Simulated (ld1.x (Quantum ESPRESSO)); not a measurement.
**Pseudopotential generation, with input and output: Th**

Thorium (Th, Z = 90), core [Xe] 4f14 5d10 6s2, reference valence 5f0 6p6 6d2 7s2 7p0, valence charge 10. Level asked for: ultrasoft potential, PBE, scalar-relativistic, made with ld1.x (Quantum ESPRESSO) 7.5.

## The input
```
 &input
   title='Th', zed=90., rel=1, dft='PBE', iswitch=3,
   config='[Rn] 5f0 6d2 7s2 7p0',
   nld=4, rlderiv=3.65, eminld=-4.0, emaxld=5.0, deld=0.02
 /
 &inputp
   pseudotype=3, tm=.true., lloc=-1, rcloc=0.80,
   nlcc=.true., rcore=0.70,
   which_augfun='PSQ', rmatch_augfun=0.60,
   file_pseudopw='Th.UPF', file_wfcaegen='ae.wfc', file_wfcncgen='nc.wfc', file_beta='beta', file_chi='chi', file_wfcusgen='us.wfc'
 /
8
7S  1  0   2.00   0.00  2.80  3.35  0.0
7S  1  0   0.00   0.60  2.80  3.35  0.0
6P  2  1   6.00   0.00  0.85  1.00  0.0
7P  3  1   0.00   0.00  0.85  1.00  0.0
6D  3  2   2.00   0.00  2.25  2.65  0.0
6D  3  2   0.00   2.40  2.25  2.65  0.0
5F  4  3   0.00   0.00  1.90  2.10  0.0
5F  4  3   0.00   2.20  1.90  2.10  0.0
 &test
   configts(1)='5f0 6p6 6d2 7s2 7p0'
 /
```

Hardware: 1 CPU thread, shared host.

Launched with:
```bash
ld1.x < Th.in > Th.out
```

## Output
```
     Program LD1 v.7.5
     --------------------------- All-electron run ----------------------------

     Th
     scalar relativistic calculation

     atomic number is 90.00
     dft =PBE   lsd =0 sic =0 latt =0  beta=0.20 tr2=1.0E-14
     Exchange-correlation= PBE
                           (   1   4   3   4   0   0   0)
     mesh =1289 r(mesh) =  99.50325 a.u. xmin = -7.00 dx = 0.01250
     1 Ry =  13.60569312 eV, c = 137.03599908

     n l     nl                  e(Ry)          e(Ha)          e(eV)
     1 0     1S 1( 2.00)     -8089.5431     -4044.7715   -110063.8403
     2 0     2S 1( 2.00)     -1500.0551      -750.0275    -20409.2891
     2 1     2P 1( 6.00)     -1254.6239      -627.3120    -17070.0280
     3 0     3S 1( 2.00)      -375.9619      -187.9809     -5115.2219
     3 1     3P 1( 6.00)      -307.4729      -153.7365     -4183.3821
     4 0     4S 1( 2.00)       -94.5304       -47.2652     -1286.1518
     4 1     4P 1( 6.00)       -72.1496       -36.0748      -981.6452
     3 2     3D 1(10.00)      -246.2264      -123.1132     -3350.0809
     5 0     5S 1( 2.00)       -20.8196       -10.4098      -283.2655
     5 1     5P 1( 6.00)       -14.0063        -7.0031      -190.5651
     4 2     4D 1(10.00)       -48.9976       -24.4988      -666.6457
     6 0     6S 1( 2.00)        -3.3726        -1.6863       -45.8869
     5 2     5D 1(10.00)        -6.6807        -3.3403       -90.8955
     4 3     4F 1(14.00)       -24.2109       -12.1054      -329.4061
     6 1     6P 1( 6.00)        -1.7146        -0.8573       -23.3285
     5 3     5F 1( 0.00)        -0.2796        -0.1398        -3.8045
     6 2     6D 1( 2.00)        -0.2267        -0.1133        -3.0843
     7 0     7S 1( 2.00)        -0.3244        -0.1622        -4.4131
     7 1     7P 1( 0.00)        -0.0917        -0.0459        -1.2482

     final scf error:  5.5E-15 reached in  25 iterations

     Etot =  -52895.233354 Ry,  -26447.616677 Ha, -719676.312682 eV

     Ekin =   61732.312656 Ry,   30866.156328 Ha,  839910.901767 eV
     Encl = -133468.827397 Ry,  -66734.413699 Ha,-1815935.907054 eV
     Eh   =   19748.167878 Ry,    9874.083939 Ha,  268687.511892 eV
     Exc  =    -906.886491 Ry,    -453.443245 Ha,  -12338.819287 eV

     normalization and overlap integrals

     s(1S/1S) =  1.000000  <r> =   0.0141  <r2> =    0.0003  r(max) =   0.0084
     s(2S/2S) =  1.000000  <r> =   0.0592  <r2> =    0.0042  r(max) =   0.0498
     s(2P/2P) =  1.000000  <r> =   0.0549  <r2> =    0.0037  r(max) =   0.0423
     s(3S/3S) =  1.000000  <r> =   0.1527  <r2> =    0.0267  r(max) =   0.1405
     s(3P/3P) =  1.000000  <r> =   0.1565  <r2> =    0.0284  r(max) =   0.1441
     s(4S/4S) =  1.000000  <r> =   0.3316  <r2> =    0.1240  r(max) =   0.3167
     s(4P/4P) =  1.000000  <r> =   0.3565  <r2> =    0.1442  r(max) =   0.3371
     s(3D/3D) =  1.000000  <r> =   0.1422  <r2> =    0.0236  r(max) =   0.1165
     s(5S/5S) =  1.000000  <r> =   0.6972  <r2> =    0.5430  r(max) =   0.6621
     s(5P/5P) =  1.000000  <r> =   0.7848  <r2> =    0.6909  r(max) =   0.7318
     s(4D/4D) =  1.000000  <r> =   0.3707  <r2> =    0.1581  r(max) =   0.3371
     s(6S/6S) =  1.000000  <r> =   1.5341  <r2> =    2.6264  r(max) =   1.4193
     s(5D/5D) =  1.000000  <r> =   0.9287  <r2> =    0.9792  r(max) =   0.8292
     s(4F/4F) =  1.000000  <r> =   0.3702  <r2> =    0.1610  r(max) =   0.2975
     s(6P/6P) =  1.000000  <r> =   1.8774  <r2> =    3.9618  r(max) =   1.6698
     s(5F/5F) =  1.000000  <r> =   1.6009  <r2> =    3.2182  r(max) =   1.1476
     s(6D/6D) =  1.000000  <r> =   3.1485  <r2> =   11.7241  r(max) =   2.4295
     s(7S/7S) =  1.000000  <r> =   4.0641  <r2> =   18.6376  r(max) =   3.5349
     s(7P/7P) =  1.000000  <r> =   5.9758  <r2> =   40.9644  r(max) =   4.8924

     ------------------------ End of All-electron run ------------------------

     --------------------- Generating US pseudopotential ---------------------

      Generating local potential from pseudized AE potential:
      Matching radius rcloc =   0.8000

      Local pseudo, rcloc= 0.799 Estimated cut-off energy=    38.39 Ry

      Computing core charge for nlcc:

       r > 0.70 : true rho core
       r < 0.70 : rho core = a sin(br)/r    a=  60.14  b=   3.11

      Integrated core pseudo-charge :  28.15
      Wfc-us  7S rcutus= 3.321  Estimated cut-off energy=    11.07 Ry
      Wfc-us  7S rcutus= 3.321  Estimated cut-off energy=     5.27 Ry
      Wfc-us  6P rcutus= 1.000  Estimated cut-off energy=   137.58 Ry
      Wfc-us  7P rcutus= 1.000  Estimated cut-off energy=   142.12 Ry
      Wfc-us  6D rcutus= 2.652  Estimated cut-off energy=    15.95 Ry
      Wfc-us  6D rcutus= 2.652  Estimated cut-off energy=    26.96 Ry
      Wfc-us  5F rcutus= 2.117  Estimated cut-off energy=    35.43 Ry
      Wfc-us  5F rcutus= 2.117  Estimated cut-off energy=    30.22 Ry

 %%%%%%%%%%%%%%%%%%%%%%%%%%%%%%%%%%%%%%%%%%%%%%%%%%%%%%%%%%%%%%%%%%%%%%%%%%%%%%
     Error in routine find_q (1):
     too many iterations
 %%%%%%%%%%%%%%%%%%%%%%%%%%%%%%%%%%%%%%%%%%%%%%%%%%%%%%%%%%%%%%%%%%%%%%%%%%%%%%

     stopping ...
```

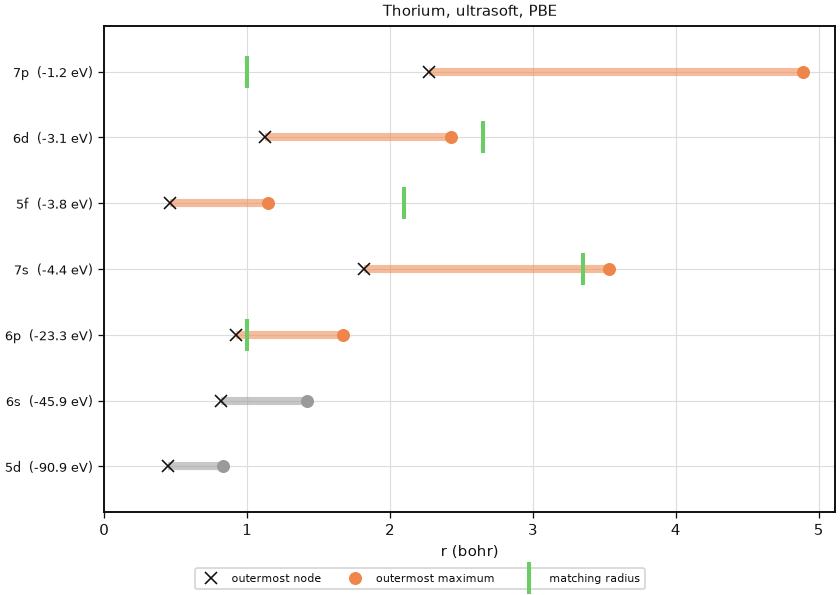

**Figure 1.** Outer shells of the all-electron reference atom: each bar runs from the outermost node (or the nucleus) to the outermost maximum of u(r); the tick is the radius chosen for the pseudo-wave. Shells without a tick have no pseudo-wave of their own. Levels, nodes and maxima are from ld1.x, scalar-relativistic.

- Radii against the shells: 6p: 1.00 bohr, between node and maximum; 7s: 3.35 bohr, between node and maximum; 5f: 2.10 bohr, outside the maximum; 6d: 2.65 bohr, outside the maximum; 7p: 1.00 bohr, inside the outermost node.

## Outcome

```
quantity                value
 outcome  ended with an error
```

## What went wrong

The generator stopped with the message “find_q: too many iterations”. In words: no Bessel wave vectors were found that match the logarithmic derivative at the chosen radius.

Run time: the calculation behind this lasted 0.21 s of wall time on one thread (processor not recorded).
